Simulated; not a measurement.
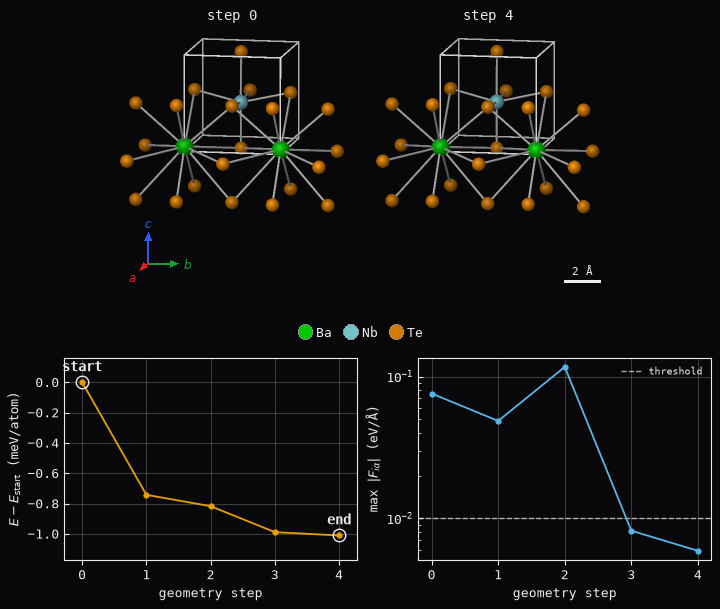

First and last geometry of a relaxation of crystalline BaNbTe₃ (built on the cubic perovskite type), with the history of the run. A ball-and-stick model of the cell of the calculation, seen slightly off an axis.

Case: the structure that the rattled cubic perovskite type (Pm-3m, No. 221) fell into.

All numbers below come from DFT PBE, scalar-relativistic, plane waves, PAW. Settings: plane-wave cutoff 420 eV; k-point mesh 8 × 8 × 8; occupations gaussian; smearing width 0.1 eV; no spin polarisation; cell and atoms relaxed; force threshold 0.01 eV/Å; at most 80 steps.

Question: What do the curves and the structures tell?

Answer: The run was cut off at its time limit before the relaxation converged, so the last structure is only a point on the way. A Te atom moves most relative to the cell: 0.056 Å along −c. By element the largest moves are Te 0.056 Å, Nb 0.026 Å, Ba 0.026 Å. The drawn cell changes as follows: a 5.509 → 5.513 Å (+0.1 %), b 5.539 → 5.523 Å (−0.3 %), c 5.536 → 5.542 Å (+0.1 %), β 90.3° → 90.4°; the volume changes by −0.1 %. Near-neighbour distances that change, for instance: Ba–Te 4.102 → 4.164 Å, Ba–Te 3.735 → 3.684 Å, Ba–Te 3.709 → 3.759 Å, Ba–Te 4.092 → 4.047 Å. Among the angles between lasting bonds that change: Te–Nb–Te 170.5° → 173.8°, Nb–Te–Nb 170.5° → 173.8°, Te–Nb–Te 97.1° → 94.4°. The space group stays Pm (No. 6). After 4 geometry steps the energy has fallen by 1.0 meV per atom. The largest force component goes from 0.076 to 0.0059 eV/Å. Pressure: −0.03 GPa at the start and 0.00 GPa at the end.

Cost: the PBE cell relaxation behind this (5 atoms in its input) was stopped at its time limit after 12 min of wall time on one thread of AMD EPYC 7R43 (Zen 3), with a peak memory of 1.1 GiB. Launch command: `dft run input.yaml --threads 1 --pin off --max-ram 2560MiB --backend cpu --events-out ev --progress --plain --runs-dir out`. The host was shared, so the time is rough. The program was a development build.
